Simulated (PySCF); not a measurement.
# C₃H₈ClGa: NMR shifts at several levels of theory, part 2 of 2

PySCF 2.14.0. Atoms count from 0. The steps go on from the part before.

## Step 9: Shielding tensors: PBE0/pcSseg-0

Job settings and geometry (Å):

```
{"job": {"kind": "nmr", "xc": "PBE0", "basis": "pcSseg-0", "pop": true}, "charge": 0, "multiplicity": 1}
C      0.445175    -1.136327    -0.800848
C     -0.117427     0.232559    -0.434282
C     -1.432323     0.120385     0.341628
Ga     1.164995     1.295187     0.627709
Cl     2.422755     0.096310     1.929953
H      0.715597    -1.712533     0.098183
H     -0.296904    -1.727866    -1.365236
H      1.351153    -1.064300    -1.422729
H     -0.305688     0.811728    -1.355914
H     -2.185969    -0.432064    -0.246622
H     -1.299716    -0.430520     1.287671
H     -1.869384     1.102578     0.585366
H      1.412040     2.835315     0.752865
```

Level: GIAO PBE0/pcSseg-0 NMR shielding, non-relativistic, gas phase.

Output:

```text
coarse grid: 49048 points
cycle   1  E = -2500.6355003566  dE = -8.418e-01  |g| = 3.897e-01  |ddm| = 3.379e+00
cycle   2  E = -2500.6265222198  dE =  8.978e-03  |g| = 4.364e-01  |ddm| = 1.261e+00
cycle   3  E = -2500.6801989426  dE = -5.368e-02  |g| = 2.267e-02  |ddm| = 6.619e-01
cycle   4  E = -2500.6803196338  dE = -1.207e-04  |g| = 1.075e-02  |ddm| = 5.077e-02
cycle   5  E = -2500.6803470857  dE = -2.745e-05  |g| = 3.533e-03  |ddm| = 1.812e-02
cycle   6  E = -2500.6803502463  dE = -3.161e-06  |g| = 3.991e-04  |ddm| = 4.999e-03
final grid: 101640 points
cycle   7  E = -2500.6803163342  dE = -3.148e-08  |g| = 4.313e-04  |ddm| = 1.843e-03
cycle   8  E = -2500.6803163133  dE =  2.094e-08  |g| = 5.119e-04  |ddm| = 1.433e-03
cycle   9  E = -2500.6803163866  dE = -7.326e-08  |g| = 4.013e-05  |ddm| = 7.812e-04
cycle  10  E = -2500.6803163870  dE = -4.302e-10  |g| = 6.499e-06  |ddm| = 6.327e-05
converged SCF energy = -2500.6803163870

GIAO shielding tensors (ppm)
atom      isotropic    diamagn.    paramagn.     s11        s22        s33       span
  0 C      172.598     246.034     -73.435    158.526    167.951    191.318     32.791
  1 C      172.693     244.865     -72.172    158.474    176.938    182.667     24.193
  2 C      175.373     246.396     -71.023    161.737    169.136    195.247     33.510
  3 Ga    1391.059    2628.873   -1237.814   1161.856   1446.203   1565.118    403.262
  4 Cl     874.191    1147.035    -272.844    565.069    894.029   1163.475    598.406
  5 H       31.110      29.025       2.085     25.703     31.681     35.947     10.244
  6 H       31.557      29.709       1.848     26.720     29.016     38.936     12.215
  7 H       31.669      29.705       1.963     26.947     29.236     38.822     11.875
  8 H       31.772      31.526       0.247     28.015     29.211     38.090     10.075
  9 H       31.403      29.592       1.810     26.921     28.434     38.853     11.932
 10 H       31.789      29.133       2.656     26.999     30.925     37.443     10.444
 11 H       31.666      29.649       2.018     26.537     29.401     39.061     12.524
 12 H       25.801      27.911      -2.110     19.495     20.170     37.737     18.241
```

Wall time 13 s (1 thread of Arm Neoverse N1, shared host); peak memory 0.49 GiB.

In short: δ C1 20.8, C0 19.5, Ga3 523, Cl4 78, H12 7.03, H5 1.30 ppm (means over like atoms).

## Step 10: NMR shieldings: PBE0/pcSseg-2

The job, as its differences from that of step 9:

```diff
@@ -1,2 +1,2 @@
-{"job": {"kind": "nmr", "xc": "PBE0", "basis": "pcSseg-0", "pop": true}, "charge": 0, "multiplicity": 1}
+{"job": {"kind": "nmr", "xc": "PBE0", "basis": "pcSseg-2", "pop": true}, "charge": 0, "multiplicity": 1}
 C      0.445175    -1.136327    -0.800848
```

With the program's defaults for keys left out, this is: GIAO PBE0/pcSseg-2 NMR shielding, non-relativistic, gas phase.

Output:

```text
coarse grid: 49048 points
cycle   1  E = -2503.6709864835  dE = -3.778e-01  |g| = 1.185e+00  |ddm| = 2.366e+00
cycle   2  E = -2503.5409142585  dE =  1.301e-01  |g| = 1.649e+00  |ddm| = 1.106e+00
cycle   3  E = -2503.7908425601  dE = -2.499e-01  |g| = 9.595e-02  |ddm| = 6.746e-01
cycle   4  E = -2503.7915282478  dE = -6.857e-04  |g| = 3.451e-02  |ddm| = 6.299e-02
cycle   5  E = -2503.7917922696  dE = -2.640e-04  |g| = 5.028e-03  |ddm| = 2.465e-02
cycle   6  E = -2503.7917975306  dE = -5.261e-06  |g| = 1.605e-03  |ddm| = 4.812e-03
final grid: 101640 points
cycle   7  E = -2503.7917905490  dE = -1.453e-07  |g| = 1.523e-03  |ddm| = 4.395e-03
cycle   8  E = -2503.7917904270  dE =  1.220e-07  |g| = 1.651e-03  |ddm| = 2.760e-03
cycle   9  E = -2503.7917911065  dE = -6.795e-07  |g| = 2.042e-04  |ddm| = 1.401e-03
cycle  10  E = -2503.7917911153  dE = -8.753e-09  |g| = 3.260e-05  |ddm| = 1.460e-04
cycle  11  E = -2503.7917911155  dE = -1.619e-10  |g| = 5.061e-06  |ddm| = 2.114e-05
converged SCF energy = -2503.7917911155

GIAO shielding tensors (ppm)
atom      isotropic    diamagn.    paramagn.     s11        s22        s33       span
  0 C      163.519     240.128     -76.609    149.519    158.544    182.494     32.975
  1 C      157.667     239.300     -81.633    144.921    159.744    168.334     23.413
  2 C      166.155     240.060     -73.905    153.564    158.847    186.053     32.489
  3 Ga    1236.366    2639.961   -1403.595   1037.825   1233.581   1437.693    399.868
  4 Cl     870.078    1149.158    -279.079    583.135    923.677   1103.423    520.288
  5 H       29.694      29.994      -0.301     24.760     30.275     34.047      9.287
  6 H       30.188      28.888       1.300     25.849     27.566     37.150     11.301
  7 H       30.036      29.086       0.950     25.566     27.780     36.763     11.197
  8 H       29.795      29.918      -0.123     26.418     27.468     35.499      9.081
  9 H       30.021      28.515       1.506     25.914     27.043     37.107     11.193
 10 H       30.288      29.890       0.398     25.755     29.610     35.499      9.744
 11 H       29.961      28.909       1.052     25.012     27.900     36.972     11.961
 12 H       24.996      27.711      -2.715     18.964     19.436     36.587     17.623
```

Run time: 1.9 min. Hardware: 1 thread of Arm Neoverse N1, shared host; peak memory 1.3 GiB.

Key values: δ C1 26.5, C0 19.3, Ga3 481, Cl4 71, H12 6.25, H8 1.45 ppm (means over like atoms).

## Step 11: Run by run: NMR shifts

Shifts (ppm), means over like atoms, with basis size and wall time:

| run | C1 | C0 | H12 | H8 | H5 | Ga3 | Cl4 | functions | time |
| --- | --- | --- | --- | --- | --- | --- | --- | --- | --- |
| PBE0/6-31G* | 25.5 | 18.3 | 6.89 | 1.39 | 1.17 | 426 | 50 | 108 | 21 s |
| PBE0/def2-SVP | 22.1 | 18.0 | 6.25 | 1.17 | 1.08 | 435 | 94 | 132 | 25 s |
| PBE0/def2-TZVP | 26.2 | 18.7 | 6.46 | 1.43 | 1.18 | 468 | 67 | 226 | 61 s |
| PBE0/cc-pVDZ | 27.2 | 19.3 | 6.42 | 1.37 | 1.18 | 427 | 80 | 127 | 27 s |
| PBE0/cc-pVTZ | 25.6 | 18.6 | 6.32 | 1.43 | 1.20 | 446 | 78 | 279 | 86 s |
| PBE0/aug-cc-pVDZ | 27.6 | 17.8 | 6.58 | 1.53 | 1.26 | 427 | 74 | 204 | 53 s |
| PBE0/pcSseg-0 | 20.8 | 19.5 | 7.03 | 1.06 | 1.30 | 523 | 78 | 81 | 13 s |
| PBE0/pcSseg-2 | 26.5 | 19.3 | 6.25 | 1.45 | 1.21 | 481 | 71 | 326 | 1.9 min |

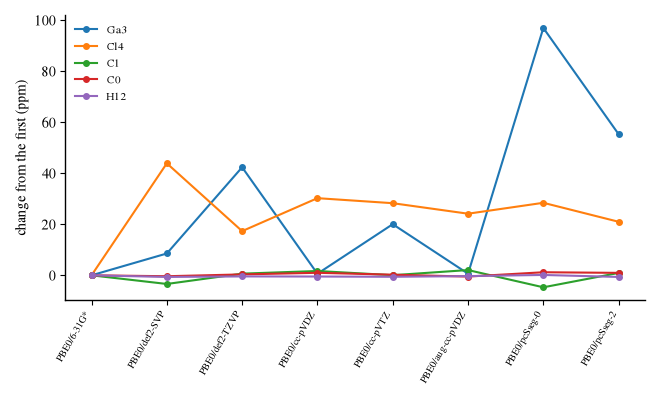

How five of the tabulated atoms move from run to run.

## Step 12: Outcome

What follows sums up all 2 parts.

| quantity | value |
| --- | --- |
| point group | C1 |
| rotational constants (main isotopes) | 3.64, 1.65, 1.38 GHz |
| 13C shifts against TMS (PBE0/6-31G*, means over atoms taken as alike) | 25.5, 18.3 ppm |
| 1H shifts against TMS (PBE0/6-31G*, means over atoms taken as alike) | 6.89, 1.39, 1.17 ppm |
| 71Ga shifts against GaH4- (PBE0/6-31G*) | 426 ppm |
| 35Cl shifts against HCl (PBE0/6-31G*) | 50 ppm |
| range of the shift of Ga3 | 426 to 523 ppm |

In words: Single values in the summary come from the first run of each kind that ended normally (PBE0/6-31G*), which need not be the best level. Relaxing lowered the energy by 0.342 eV in 11 steps; the close pair that moved most is C1–Ga3, from 2.113 to 1.975 Å. No frequency check was run at this level, so the end point may be a saddle. At PBE0/6-31G*: The largest span, 518 ppm, is at Cl4, where the paramagnetic term is -268 ppm. Across the 8 runs the shift of Ga3 moves most, between 426 (PBE0/6-31G*) and 523 ppm (PBE0/pcSseg-0). Part of that comes from the computed reference. Spin-orbit coupling is left out, which matters for shieldings and couplings at and beside the heavy atoms.
